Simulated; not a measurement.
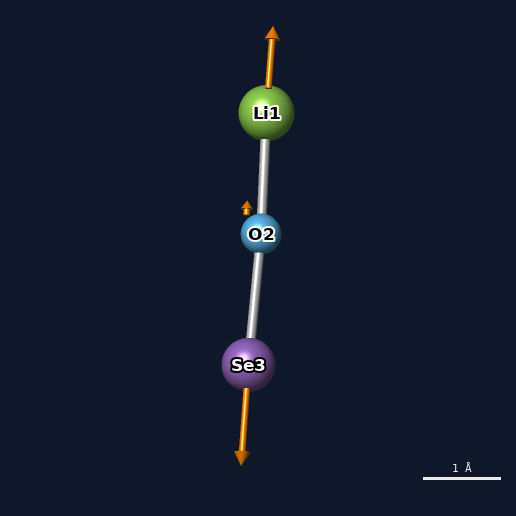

Arrows show the forces on the atoms, 3 Å of arrow for 1 eV/Å; forces under a tenth of the largest aren't drawn. The species is neutral and a spin doublet. Level of theory: PBE-D4/def2-TZVPP.

On which atom is the force largest, and how large is it?

Answer. On Se3: 0.34 eV/Å.

Along which bond is the force strongest?

Answer. O2–Se3, now 1.741 Å: the forces push its atoms apart, so a first step downhill lengthens it.

List the force components in the frame of the picture (x right, y up, z towards the viewer), in eV/Å.

| atom | Fx | Fy | Fz |
| --- | --- | --- | --- |
| Li1 | 0.02 | 0.27 | −0.05 |
| O2 | 0.00 | 0.06 | −0.01 |
| Se3 | −0.02 | −0.34 | 0.07 |

Run time: the PBE-D4/def2-TZVPP run behind this (3 atoms in its input) took 15 s of wall time on 2 threads (processor not recorded). The program was a development build.
